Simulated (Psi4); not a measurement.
**GaH2I (SMILES [GaH2][I]) at CCSD/LANL2DZ (core potential, Cartesian functions)**

What is the energy difference between two shapes of GaH2I at CCSD/LANL2DZ (core potential, Cartesian functions)? 

The results are computed with Psi4 1.11.

6 further runs of the same task are left out: 2 that didn't finish, 4 set aside as unsound or not needed.

## 1. The molecule

The species is GaH2I (4 atoms), meant as a singlet with charge 0. As SMILES, `[GaH2][I]`. The shape is that of a PBE0-D4/def2-TZVP optimisation.

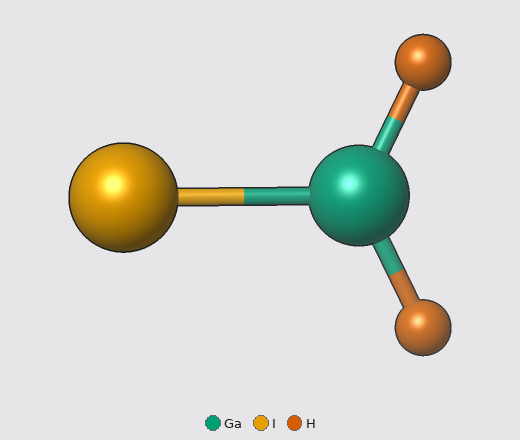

Viewed from a chosen angle; gallium teal, iodine amber, hydrogen orange.

## 2. A single-point energy at CCSD/LANL2DZ (core potential, Cartesian functions)

The input, job.in:

```
memory 1600 mb

molecule {
  0 1
  Ga    -0.241800     0.031600    -0.115700
  I      2.012900    -0.379900     0.860000
  H     -1.396100    -0.855100     0.440200
  H     -0.319500     1.143100    -1.204900
}

set scf_type pk
set num_frozen_docc 0

energy_value, wavefunction = energy("ccsd/LANL2DZ", return_wfn=True)
print_variables()
```

Command:

```console
$ psi4 -n 1 job.in job.out
```

job.out:

```text
[...]
    !!!  WARNING: ECP capability is in beta. Please check occupations closely.  !!!
[...]
  Running in c1 symmetry.
[...]
  Nuclear repulsion =    8.824264605903908
[...]
  Multiplicity = 1
[...]
  Nalpha       = 6
  Nbeta        = 6
[...]
    Number of basis functions: 20
[...]
   @RHF iter   1:   -14.28225465343509   -1.39961e+00   8.14475e-03 DIIS/ADIIS
[...]
   @RHF iter   9:   -14.31496141610111   -2.86704e-12   9.13908e-09 DIIS
[...]
    Orbital Energies [Eh]
    ---------------------
    Doubly Occupied:
       1A     -0.878199     2A     -0.605541     3A     -0.475652
       4A     -0.417798     5A     -0.377217     6A     -0.365793
[...]
  @RHF Final Energy:   -14.31496141610111
   => Energetics <=
    Nuclear Repulsion Energy =              8.8242646059039078
    One-Electron Energy =                 -40.0380508986801331
    Two-Electron Energy =                  16.8988248766751141
    Total Energy =                        -14.3149614161011129
[...]
 Multipole Moments:
 ------------------------------------------------------------------------------------
     Multipole            Electronic (a.u.)      Nuclear  (a.u.)        Total (a.u.)
 ------------------------------------------------------------------------------------
 L = 1.  Multiply by 2.5417464519 to convert [e a0] to [Debye]
 Dipole X            :          4.1915150           -5.1563427           -0.9648278
 Dipole Y            :         -0.7648710            0.9409843            0.1761133
 Dipole Z            :          1.8142226           -2.2316488           -0.4174262
 Magnitude           :                                                    1.0659048
[...]
      * MP2 total energy                      =  -14.367452011341358
[...]
      * CCSD total energy                     =  -14.384026183733111
[...]
```

Wall time 4.8 s (1 thread of Intel Xeon Platinum 8488C (Sapphire Rapids), shared host); peak memory 0.25 GiB.

## 3. The distorted shape, same level

The input, gah2i.xyz:

```xyz
4
GaH2I
Ga    -0.312572     0.061129    -0.159713
I      2.110736    -0.228961     0.602492
H     -1.464820    -0.738037     0.497027
H     -0.363532     1.049226    -1.314018
```

The input, gah2i.py:

```python
import psi4

psi4.set_memory(1600000000)
psi4.set_num_threads(1)
psi4.core.set_output_file('run.log', False)

with open('gah2i.xyz') as f:
    atoms = ''.join(f.readlines()[2:])
molecule = psi4.geometry('0 1\n' + atoms + '')

psi4.set_options({
    'scf_type': 'pk',
    'num_frozen_docc': 0,
})

energy_value, wavefunction = psi4.energy("ccsd/LANL2DZ", molecule=molecule, return_wfn=True)
print(f'total energy {energy_value:.8f} hartree = {energy_value * 27.211386:.5f} eV')
```

Command:

```console
$ python gah2i.py
```

run.log:

```text
[...]
    !!!  WARNING: ECP capability is in beta. Please check occupations closely.  !!!
[...]
  Running in c1 symmetry.
[...]
  Nuclear repulsion =    8.727493709540180
[...]
  Multiplicity = 1
[...]
  Nalpha       = 6
  Nbeta        = 6
[...]
    Number of basis functions: 20
[...]
   @RHF iter   1:   -14.27456675077883   -1.39384e+00   8.92267e-03 ADIIS/DIIS
[...]
   @RHF iter  10:   -14.31463863155516   -1.52767e-13   2.08834e-09 DIIS
[...]
    Orbital Energies [Eh]
    ---------------------
    Doubly Occupied:
       1A     -0.869343     2A     -0.611296     3A     -0.481180
       4A     -0.411223     5A     -0.371651     6A     -0.362240
[...]
  @RHF Final Energy:   -14.31463863155516
   => Energetics <=
    Nuclear Repulsion Energy =              8.7274937095401803
    One-Electron Energy =                 -39.8703996201386843
    Two-Electron Energy =                  16.8282672790433487
    Total Energy =                        -14.3146386315551553
[...]
 Multipole Moments:
 ------------------------------------------------------------------------------------
     Multipole            Electronic (a.u.)      Nuclear  (a.u.)        Total (a.u.)
 ------------------------------------------------------------------------------------
 L = 1.  Multiply by 2.5417464519 to convert [e a0] to [Debye]
 Dipole X            :          4.1398297           -5.3273968           -1.1875670
 Dipole Y            :         -0.6029273            0.7173903            0.1144630
 Dipole Z            :          1.5827908           -1.8869727           -0.3041818
 Magnitude           :                                                    1.2312367
[...]
      * MP2 total energy                      =  -14.366925349792570
[...]
      * CCSD total energy                     =  -14.383392898312952
```

The script printed:

```text
total energy -14.38339290 hartree = -391.39206 eV
```

Wall time 4.5 s (1 thread of Intel Xeon Platinum 8488C (Sapphire Rapids), shared host); peak memory 0.25 GiB.

## 4. Results

At CCSD/LANL2DZ (core potential, Cartesian functions):

| quantity | value |
| --- | --- |
| first shape: total energy | -14.38403 Eh |
| first shape: HOMO energy (Hartree–Fock orbitals) | -9.95 eV |
| first shape: LUMO energy (Hartree–Fock orbitals) | 0.43 eV |
| first shape: HOMO–LUMO gap (Hartree–Fock orbitals) | 10.39 eV |
| first shape: correlation energy | -69.1 mEh |
| first shape: T1 diagnostic | 0.014 |
| distorted shape: total energy | -14.38339 Eh |
| distorted shape: HOMO energy (Hartree–Fock orbitals) | -9.86 eV |
| distorted shape: LUMO energy (Hartree–Fock orbitals) | 0.36 eV |
| distorted shape: HOMO–LUMO gap (Hartree–Fock orbitals) | 10.22 eV |
| distorted shape: correlation energy | -68.8 mEh |
| distorted shape: T1 diagnostic | 0.014 |
| energy change with the atoms displaced | 0.017 eV |

With the atoms displaced the energy rises by 0.02 eV (0.4 kcal/mol). The first shape isn't relaxed at this level, so the change isn't measured from a minimum.
